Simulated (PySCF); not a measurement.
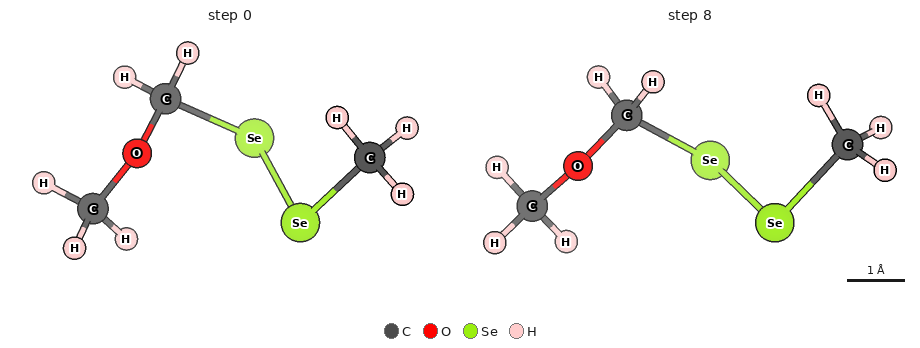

The structure of C$_{3}$H$_{8}$OSe$_{2}$ before (left) and after (right) a relaxation, at one scale.

The picture is a ball-and-stick view, seen at a tilt.

The start comes from GFN2-xTB.

Theory: PySCF 2.14.0, density-fitted response routines, PBE0-D3(BJ)/def2-SVP geometry optimisation, gas phase. 

Describe what moved and what it gained.

Answer. After 8 geometry steps the energy has fallen by 8.63 kJ/mol. Largest force component: 0.72 eV/Å at the start, 0.019 eV/Å at the end. The largest move after the best rigid fit is that of an H atom, 0.82 Å. Largest moves by element: H 0.82 Å, Se 0.52 Å, C 0.44 Å, O 0.41 Å. Among the contacts that change: C–Se 2.044 → 1.991 Å, Se–Se 2.281 → 2.317 Å, C–Se 1.967 → 1.950 Å, C–O 1.410 → 1.399 Å. Bond angles that change, for instance: O–C–Se 111.7° → 115.5°, Se–C–H 105.4° → 103.0°. Among other motions, groups turn about C–Se by about 30°. The run took roughly 2 core-minutes on a shared host.
